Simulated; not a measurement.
## HfH3ClO3: molecular dynamics (part 1 of 2)

System: HfH3ClO3.
Method: RKS PBE0/def2-SVP.

It belongs to a series of runs on one base structure; here: dynamics from the last frame of an earlier run.

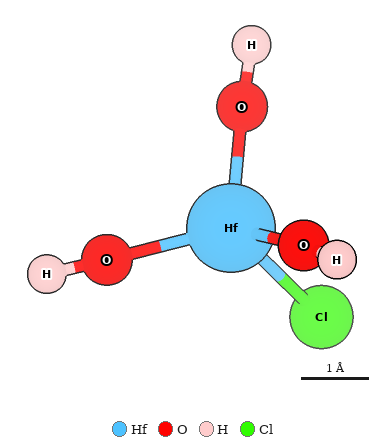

*The starting structure (ball-and-stick view, seen at a tilt). Sticks mark near contacts.*

### Input file
```yaml
crystal:
  periodic: [false, false, false]
  atoms:
    - { symbol: Hf, position_ang: [-0.186784, -0.267011, -0.046562] }
    - { symbol: O, position_ang: [-0.432257, -0.288324, 1.852576] }
    - { symbol: H, position_ang: [-0.612769, -0.162198, 2.77546] }
    - { symbol: O, position_ang: [1.695161, -0.186954, -0.482553] }
    - { symbol: H, position_ang: [2.603999, -0.137156, -0.678988] }
    - { symbol: O, position_ang: [-1.271926, 1.131284, -0.785969] }
    - { symbol: H, position_ang: [-1.767151, 1.79214, -1.227511] }
    - { symbol: Cl, position_ang: [-1.478177, -2.290728, -0.89864] }
basis:
  gaussian: { orbitals: def2-SVP }
hamiltonian:
  xc: pbe0
md:
  timestep: 0.5
  n_steps: 100
  ensemble: nve
  temperature: 300.0
  initial_velocities: maxwell_boltzmann
  seed: 736740
```

Machine: 2 threads of Arm Neoverse V2, 24 GiB of memory available, shared host.

Command:
```bash
dft run input.yaml --threads 2 --pin off --max-ram 3072MiB --backend cpu --events-out ev --progress --plain --runs-dir out
```

### The program's output
```
Engine: dft, aarch64-unknown-linux-gnu
Functional definition: PBE0
  parameter a = 0.25
  parameter kappa = 0.804
  parameter beta = 0.06672455060314922
  exchange = (1 - a)*pbe_x(kappa = kappa, mu = beta*pi^2/3) + a*exact_x
  correlation = pbe_c(beta = beta)
1091 factors; integrals over basis functions are off by at most 2.9e-4 eV
mean field evaluation 1: about -19993.2605 eV, gradient 8.8e1 eV
mean field evaluation 2: about -19941.7036 eV, gradient 1.8e2 eV
mean field evaluation 4: about -20006.9114 eV, gradient 5.2e0 eV
mean field evaluation 8: about -20007.0180 eV, gradient 4.6e-1 eV
mean field evaluation 16: about -20007.0185 eV, gradient 2.7e-5 eV
mean field -20007.01850810 eV, -735.2443689285 hartree, gradient 2.6e-5 eV, S^2 0.000000; 0 other end points of the search recorded, 0 dependent functions left out
the calculation of the forces begins
reference -20007.01856726 eV, -735.2443711026 hartree; 28, 28 occupied and 79, 79 virtual orbitals, 1091 factors
md step     0: t =     0.00 fs  T =   300.0 K  F+E_penalty+E_count = -20007.01850810 eV  E_kin = 0.232668 eV  conserved = -20006.78584010 eV  (28 SCF iters)
these checks for a lower state are left out or cut short: starts, cluster_reference, orbital_swaps, neighbouring_geometries, increment
1091 factors; integrals over basis functions are off by at most 2.9e-4 eV
mean field -20006.99661691 eV, -735.2435644422 hartree, gradient 1.4e-5 eV, S^2 0.000000; 0 other end points of the search recorded, 0 dependent functions left out
the calculation of the forces begins
reference -20006.99667610 eV, -735.2435666173 hartree; 28, 28 occupied and 79, 79 virtual orbitals, 1091 factors
md step     1: t =     0.50 fs  T =   273.0 K  F+E_penalty+E_count = -20006.99661691 eV  E_kin = 0.211727 eV  conserved = -20006.78489033 eV  (32 SCF iters)
[... from here on the SCF iterations and repeated set-up lines of each step are left out, up to the last step ...]
md step     2: t =     1.00 fs  T =   252.0 K  F+E_penalty+E_count = -20006.97945740 eV  E_kin = 0.195451 eV  conserved = -20006.78400629 eV  (32 SCF iters)
md step     3: t =     1.50 fs  T =   253.5 K  F+E_penalty+E_count = -20006.98048384 eV  E_kin = 0.196589 eV  conserved = -20006.78389459 eV  (32 SCF iters)
md step     4: t =     2.00 fs  T =   279.3 K  F+E_penalty+E_count = -20007.00128986 eV  E_kin = 0.216594 eV  conserved = -20006.78469554 eV  (32 SCF iters)
md step     5: t =     2.50 fs  T =   314.5 K  F+E_penalty+E_count = -20007.02968853 eV  E_kin = 0.243908 eV  conserved = -20006.78578014 eV  (32 SCF iters)
md step     6: t =     3.00 fs  T =   338.5 K  F+E_penalty+E_count = -20007.04891562 eV  E_kin = 0.262546 eV  conserved = -20006.78636986 eV  (32 SCF iters)
md step     7: t =     3.50 fs  T =   339.3 K  F+E_penalty+E_count = -20007.04929481 eV  E_kin = 0.263117 eV  conserved = -20006.78617777 eV  (32 SCF iters)
md step     8: t =     4.00 fs  T =   319.2 K  F+E_penalty+E_count = -20007.03299165 eV  E_kin = 0.247543 eV  conserved = -20006.78544890 eV  (32 SCF iters)
md step     9: t =     4.50 fs  T =   291.5 K  F+E_penalty+E_count = -20007.01071626 eV  E_kin = 0.226085 eV  conserved = -20006.78463106 eV  (32 SCF iters)
md step    10: t =     5.00 fs  T =   271.9 K  F+E_penalty+E_count = -20006.99494897 eV  E_kin = 0.210856 eV  conserved = -20006.78409329 eV  (32 SCF iters)
md step    11: t =     5.50 fs  T =   270.8 K  F+E_penalty+E_count = -20006.99406427 eV  E_kin = 0.210046 eV  conserved = -20006.78401821 eV  (32 SCF iters)
md step    12: t =     6.00 fs  T =   290.0 K  F+E_penalty+E_count = -20007.00928467 eV  E_kin = 0.224882 eV  conserved = -20006.78440282 eV  (32 SCF iters)
md step    13: t =     6.50 fs  T =   321.8 K  F+E_penalty+E_count = -20007.03465035 eV  E_kin = 0.249559 eV  conserved = -20006.78509125 eV  (32 SCF iters)
md step    14: t =     7.00 fs  T =   352.9 K  F+E_penalty+E_count = -20007.05952787 eV  E_kin = 0.273713 eV  conserved = -20006.78581504 eV  (32 SCF iters)
md step    15: t =     7.50 fs  T =   369.7 K  F+E_penalty+E_count = -20007.07295697 eV  E_kin = 0.286709 eV  conserved = -20006.78624833 eV  (32 SCF iters)
md step    16: t =     8.00 fs  T =   364.5 K  F+E_penalty+E_count = -20007.06882229 eV  E_kin = 0.282715 eV  conserved = -20006.78610703 eV  (32 SCF iters)
md step    17: t =     8.50 fs  T =   341.4 K  F+E_penalty+E_count = -20007.05010200 eV  E_kin = 0.264766 eV  conserved = -20006.78533553 eV  (29 SCF iters)
md step    18: t =     9.00 fs  T =   315.8 K  F+E_penalty+E_count = -20007.02926104 eV  E_kin = 0.244943 eV  conserved = -20006.78431843 eV  (32 SCF iters)
md step    19: t =     9.50 fs  T =   307.1 K  F+E_penalty+E_count = -20007.02197827 eV  E_kin = 0.238187 eV  conserved = -20006.78379144 eV  (32 SCF iters)
md step    20: t =    10.00 fs  T =   324.8 K  F+E_penalty+E_count = -20007.03613904 eV  E_kin = 0.251909 eV  conserved = -20006.78422991 eV  (32 SCF iters)
md step    21: t =    10.50 fs  T =   360.7 K  F+E_penalty+E_count = -20007.06502972 eV  E_kin = 0.279722 eV  conserved = -20006.78530786 eV  (32 SCF iters)
md step    22: t =    11.00 fs  T =   394.5 K  F+E_penalty+E_count = -20007.09214435 eV  E_kin = 0.305943 eV  conserved = -20006.78620102 eV  (32 SCF iters)
md step    23: t =    11.50 fs  T =   408.7 K  F+E_penalty+E_count = -20007.10334986 eV  E_kin = 0.316997 eV  conserved = -20006.78635298 eV  (32 SCF iters)
md step    24: t =    12.00 fs  T =   399.3 K  F+E_penalty+E_count = -20007.09551360 eV  E_kin = 0.309709 eV  conserved = -20006.78580433 eV  (32 SCF iters)
md step    25: t =    12.50 fs  T =   375.8 K  F+E_penalty+E_count = -20007.07638926 eV  E_kin = 0.291426 eV  conserved = -20006.78496337 eV  (32 SCF iters)
md step    26: t =    13.00 fs  T =   353.8 K  F+E_penalty+E_count = -20007.05863873 eV  E_kin = 0.274376 eV  conserved = -20006.78426299 eV  (32 SCF iters)
md step    27: t =    13.50 fs  T =   347.0 K  F+E_penalty+E_count = -20007.05308037 eV  E_kin = 0.269104 eV  conserved = -20006.78397595 eV  (32 SCF iters)
md step    28: t =    14.00 fs  T =   361.1 K  F+E_penalty+E_count = -20007.06423691 eV  E_kin = 0.280058 eV  conserved = -20006.78417919 eV  (32 SCF iters)
md step    29: t =    14.50 fs  T =   392.3 K  F+E_penalty+E_count = -20007.08899441 eV  E_kin = 0.304217 eV  conserved = -20006.78477708 eV  (32 SCF iters)
md step    30: t =    15.00 fs  T =   428.8 K  F+E_penalty+E_count = -20007.11810380 eV  E_kin = 0.332564 eV  conserved = -20006.78553959 eV  (32 SCF iters)
md step    31: t =    15.50 fs  T =   456.1 K  F+E_penalty+E_count = -20007.13991116 eV  E_kin = 0.353762 eV  conserved = -20006.78614881 eV  (32 SCF iters)
md step    32: t =    16.00 fs  T =   463.1 K  F+E_penalty+E_count = -20007.14545274 eV  E_kin = 0.359173 eV  conserved = -20006.78627951 eV  (32 SCF iters)
md step    33: t =    16.50 fs  T =   448.3 K  F+E_penalty+E_count = -20007.13347276 eV  E_kin = 0.347722 eV  conserved = -20006.78575122 eV  (32 SCF iters)
md step    34: t =    17.00 fs  T =   423.1 K  F+E_penalty+E_count = -20007.11285836 eV  E_kin = 0.328106 eV  conserved = -20006.78475277 eV  (32 SCF iters)
md step    35: t =    17.50 fs  T =   406.6 K  F+E_penalty+E_count = -20007.09924999 eV  E_kin = 0.315325 eV  conserved = -20006.78392542 eV  (32 SCF iters)
md step    36: t =    18.00 fs  T =   414.2 K  F+E_penalty+E_count = -20007.10518367 eV  E_kin = 0.321233 eV  conserved = -20006.78395086 eV  (29 SCF iters)
md step    37: t =    18.50 fs  T =   445.2 K  F+E_penalty+E_count = -20007.13015763 eV  E_kin = 0.345298 eV  conserved = -20006.78485920 eV  (32 SCF iters)
md step    38: t =    19.00 fs  T =   482.7 K  F+E_penalty+E_count = -20007.16031435 eV  E_kin = 0.374374 eV  conserved = -20006.78594077 eV  (32 SCF iters)
md step    39: t =    19.50 fs  T =   506.0 K  F+E_penalty+E_count = -20007.17883739 eV  E_kin = 0.392397 eV  conserved = -20006.78644061 eV  (32 SCF iters)
md step    40: t =    20.00 fs  T =   504.4 K  F+E_penalty+E_count = -20007.17733439 eV  E_kin = 0.391184 eV  conserved = -20006.78614993 eV  (32 SCF iters)
md step    41: t =    20.50 fs  T =   482.3 K  F+E_penalty+E_count = -20007.15946035 eV  E_kin = 0.374090 eV  conserved = -20006.78536996 eV  (32 SCF iters)
md step    42: t =    21.00 fs  T =   454.1 K  F+E_penalty+E_count = -20007.13673807 eV  E_kin = 0.352177 eV  conserved = -20006.78456079 eV  (32 SCF iters)
md step    43: t =    21.50 fs  T =   435.1 K  F+E_penalty+E_count = -20007.12154247 eV  E_kin = 0.337465 eV  conserved = -20006.78407714 eV  (32 SCF iters)
md step    44: t =    22.00 fs  T =   435.0 K  F+E_penalty+E_count = -20007.12142528 eV  E_kin = 0.337348 eV  conserved = -20006.78407754 eV  (32 SCF iters)
md step    45: t =    22.50 fs  T =   453.7 K  F+E_penalty+E_count = -20007.13644379 eV  E_kin = 0.351909 eV  conserved = -20006.78453473 eV  (32 SCF iters)
md step    46: t =    23.00 fs  T =   482.6 K  F+E_penalty+E_count = -20007.15953981 eV  E_kin = 0.374273 eV  conserved = -20006.78526661 eV  (32 SCF iters)
md step    47: t =    23.50 fs  T =   507.4 K  F+E_penalty+E_count = -20007.17946730 eV  E_kin = 0.393486 eV  conserved = -20006.78598163 eV  (32 SCF iters)
md step    48: t =    24.00 fs  T =   514.7 K  F+E_penalty+E_count = -20007.18549618 eV  E_kin = 0.399153 eV  conserved = -20006.78634367 eV  (32 SCF iters)
md step    49: t =    24.50 fs  T =   498.5 K  F+E_penalty+E_count = -20007.17269994 eV  E_kin = 0.386609 eV  conserved = -20006.78609130 eV  (32 SCF iters)
md step    50: t =    25.00 fs  T =   464.9 K  F+E_penalty+E_count = -20007.14579038 eV  E_kin = 0.360554 eV  conserved = -20006.78523671 eV  (32 SCF iters)
md step    51: t =    25.50 fs  T =   430.9 K  F+E_penalty+E_count = -20007.11845433 eV  E_kin = 0.334211 eV  conserved = -20006.78424324 eV  (32 SCF iters)
md step    52: t =    26.00 fs  T =   415.3 K  F+E_penalty+E_count = -20007.10595144 eV  E_kin = 0.322101 eV  conserved = -20006.78385091 eV  (32 SCF iters)
md step    53: t =    26.50 fs  T =   425.1 K  F+E_penalty+E_count = -20007.11411710 eV  E_kin = 0.329690 eV  conserved = -20006.78442740 eV  (32 SCF iters)
md step    54: t =    27.00 fs  T =   449.5 K  F+E_penalty+E_count = -20007.13413800 eV  E_kin = 0.348607 eV  conserved = -20006.78553101 eV  (32 SCF iters)
md step    55: t =    27.50 fs  T =   467.7 K  F+E_penalty+E_count = -20007.14904370 eV  E_kin = 0.362711 eV  conserved = -20006.78633245 eV  (29 SCF iters)
md step    56: t =    28.00 fs  T =   463.7 K  F+E_penalty+E_count = -20007.14600002 eV  E_kin = 0.359640 eV  conserved = -20006.78636037 eV  (32 SCF iters)
md step    57: t =    28.50 fs  T =   435.8 K  F+E_penalty+E_count = -20007.12373423 eV  E_kin = 0.338001 eV  conserved = -20006.78573274 eV  (32 SCF iters)
md step    58: t =    29.00 fs  T =   395.0 K  F+E_penalty+E_count = -20007.09123826 eV  E_kin = 0.306356 eV  conserved = -20006.78488199 eV  (32 SCF iters)
md step    59: t =    29.50 fs  T =   357.3 K  F+E_penalty+E_count = -20007.06136228 eV  E_kin = 0.277137 eV  conserved = -20006.78422553 eV  (32 SCF iters)
md step    60: t =    30.00 fs  T =   335.6 K  F+E_penalty+E_count = -20007.04426327 eV  E_kin = 0.260257 eV  conserved = -20006.78400611 eV  (32 SCF iters)
md step    61: t =    30.50 fs  T =   334.1 K  F+E_penalty+E_count = -20007.04341727 eV  E_kin = 0.259147 eV  conserved = -20006.78427002 eV  (33 SCF iters)
md step    62: t =    31.00 fs  T =   348.0 K  F+E_penalty+E_count = -20007.05477652 eV  E_kin = 0.269882 eV  conserved = -20006.78489501 eV  (32 SCF iters)
md step    63: t =    31.50 fs  T =   365.0 K  F+E_penalty+E_count = -20007.06870273 eV  E_kin = 0.283069 eV  conserved = -20006.78563335 eV  (32 SCF iters)
md step    64: t =    32.00 fs  T =   371.1 K  F+E_penalty+E_count = -20007.07396653 eV  E_kin = 0.287798 eV  conserved = -20006.78616817 eV  (32 SCF iters)
md step    65: t =    32.50 fs  T =   356.6 K  F+E_penalty+E_count = -20007.06280178 eV  E_kin = 0.276600 eV  conserved = -20006.78620202 eV  (32 SCF iters)
md step    66: t =    33.00 fs  T =   322.2 K  F+E_penalty+E_count = -20007.03546147 eV  E_kin = 0.249856 eV  conserved = -20006.78560583 eV  (32 SCF iters)
md step    67: t =    33.50 fs  T =   280.1 K  F+E_penalty+E_count = -20007.00185014 eV  E_kin = 0.217232 eV  conserved = -20006.78461827 eV  (32 SCF iters)
md step    68: t =    34.00 fs  T =   249.5 K  F+E_penalty+E_count = -20006.97740584 eV  E_kin = 0.193523 eV  conserved = -20006.78388248 eV  (32 SCF iters)
md step    69: t =    34.50 fs  T =   244.0 K  F+E_penalty+E_count = -20006.97326856 eV  E_kin = 0.189260 eV  conserved = -20006.78400849 eV  (32 SCF iters)
md step    70: t =    35.00 fs  T =   261.1 K  F+E_penalty+E_count = -20006.98742701 eV  E_kin = 0.202490 eV  conserved = -20006.78493734 eV  (32 SCF iters)
md step    71: t =    35.50 fs  T =   283.3 K  F+E_penalty+E_count = -20007.00569131 eV  E_kin = 0.219746 eV  conserved = -20006.78594529 eV  (32 SCF iters)
md step    72: t =    36.00 fs  T =   291.4 K  F+E_penalty+E_count = -20007.01231803 eV  E_kin = 0.225977 eV  conserved = -20006.78634131 eV  (32 SCF iters)
md step    73: t =    36.50 fs  T =   276.6 K  F+E_penalty+E_count = -20007.00048337 eV  E_kin = 0.214499 eV  conserved = -20006.78598486 eV  (32 SCF iters)
md step    74: t =    37.00 fs  T =   244.6 K  F+E_penalty+E_count = -20006.97487484 eV  E_kin = 0.189673 eV  conserved = -20006.78520153 eV  (29 SCF iters)
md step    75: t =    37.50 fs  T =   209.7 K  F+E_penalty+E_count = -20006.94709800 eV  E_kin = 0.162661 eV  conserved = -20006.78443715 eV  (32 SCF iters)
md step    76: t =    38.00 fs  T =   186.7 K  F+E_penalty+E_count = -20006.92884885 eV  E_kin = 0.144833 eV  conserved = -20006.78401541 eV  (32 SCF iters)
md step    77: t =    38.50 fs  T =   183.9 K  F+E_penalty+E_count = -20006.92670981 eV  E_kin = 0.142645 eV  conserved = -20006.78406449 eV  (32 SCF iters)
md step    78: t =    39.00 fs  T =   200.4 K  F+E_penalty+E_count = -20006.93997620 eV  E_kin = 0.155445 eV  conserved = -20006.78453164 eV  (33 SCF iters)
md step    79: t =    39.50 fs  T =   227.2 K  F+E_penalty+E_count = -20006.96142806 eV  E_kin = 0.176202 eV  conserved = -20006.78522596 eV  (32 SCF iters)
md step    80: t =    40.00 fs  T =   250.8 K  F+E_penalty+E_count = -20006.98039062 eV  E_kin = 0.194519 eV  conserved = -20006.78587171 eV  (32 SCF iters)
md step    81: t =    40.50 fs  T =   259.2 K  F+E_penalty+E_count = -20006.98717227 eV  E_kin = 0.200997 eV  conserved = -20006.78617481 eV  (32 SCF iters)
md step    82: t =    41.00 fs  T =   247.3 K  F+E_penalty+E_count = -20006.97770476 eV  E_kin = 0.191786 eV  conserved = -20006.78591858 eV  (32 SCF iters)
md step    83: t =    41.50 fs  T =   221.3 K  F+E_penalty+E_count = -20006.95672093 eV  E_kin = 0.171597 eV  conserved = -20006.78512411 eV  (32 SCF iters)
md step    84: t =    42.00 fs  T =   197.0 K  F+E_penalty+E_count = -20006.93697830 eV  E_kin = 0.152765 eV  conserved = -20006.78421317 eV  (32 SCF iters)
md step    85: t =    42.50 fs  T =   191.6 K  F+E_penalty+E_count = -20006.93248809 eV  E_kin = 0.148624 eV  conserved = -20006.78386426 eV  (32 SCF iters)
md step    86: t =    43.00 fs  T =   211.5 K  F+E_penalty+E_count = -20006.94842931 eV  E_kin = 0.164012 eV  conserved = -20006.78441756 eV  (32 SCF iters)
md step    87: t =    43.50 fs  T =   246.1 K  F+E_penalty+E_count = -20006.97633607 eV  E_kin = 0.190877 eV  conserved = -20006.78545920 eV  (32 SCF iters)
md step    88: t =    44.00 fs  T =   275.9 K  F+E_penalty+E_count = -20007.00018867 eV  E_kin = 0.213978 eV  conserved = -20006.78621071 eV  (32 SCF iters)
md step    89: t =    44.50 fs  T =   285.9 K  F+E_penalty+E_count = -20007.00794597 eV  E_kin = 0.221715 eV  conserved = -20006.78623128 eV  (32 SCF iters)
md step    90: t =    45.00 fs  T =   274.4 K  F+E_penalty+E_count = -20006.99848160 eV  E_kin = 0.212843 eV  conserved = -20006.78563812 eV  (32 SCF iters)
md step    91: t =    45.50 fs  T =   252.0 K  F+E_penalty+E_count = -20006.98027021 eV  E_kin = 0.195426 eV  conserved = -20006.78484452 eV  (32 SCF iters)
```

Time and hardware: the PBE0/def2-SVP dynamics run behind this (8 atoms in its input) took 4.8 min on 2 threads of Arm Neoverse V2. The machine was shared, so the time is rough. The program was a development build.
